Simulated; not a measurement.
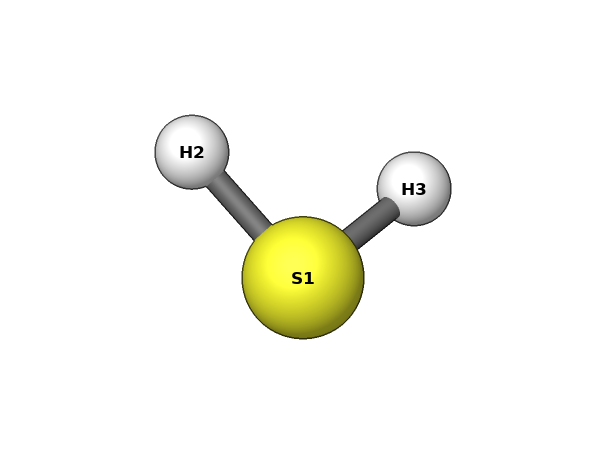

The questions are on Mulliken charges. Computed geometry: PBE0-D4/def2-TZVP optimisation. No frequency run is at hand to confirm it as a minimum. Method: RKS PBE0-D4/def2-TZVP.

List the Mulliken charges.

```tsv
atom	value (e)
S1	−0.35
H2	0.17
H3	0.17
```

Mulliken values depend strongly on the basis set and can even reverse the polarity of a bond.

The PBE0-D4/def2-TZVP relaxation behind this (3 atoms in its input) needed 0.75 s on 2 threads of Arm Neoverse V1. The host was shared, so the time is rough. The program was a development build.
